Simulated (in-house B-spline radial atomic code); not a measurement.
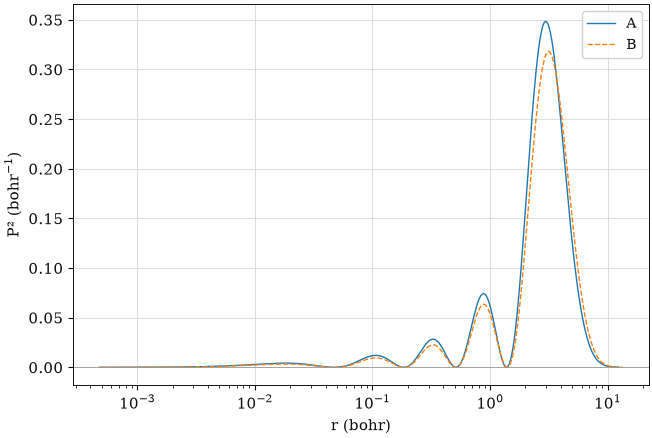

A free Mo atom in [Kr] 4d5 5s1 (high spin) was computed by two methods: Hartree-Fock; PBE. Both runs are non-relativistic, spin-polarised and spherical. Computed with an in-house B-spline radial code.

The plot shows P² of the 5s up orbital in both runs.

**Assign A and B.**

A is PBE (⟨r⟩ = 3.60 bohr, eigenvalue −4.29 eV); B is Hartree-Fock (⟨r⟩ = 3.83 bohr, eigenvalue −6.07 eV).

Run times: of two timed runs behind this, the shorter took 0.15 s of wall time and the longer 0.22 s, on one thread (processor not recorded).
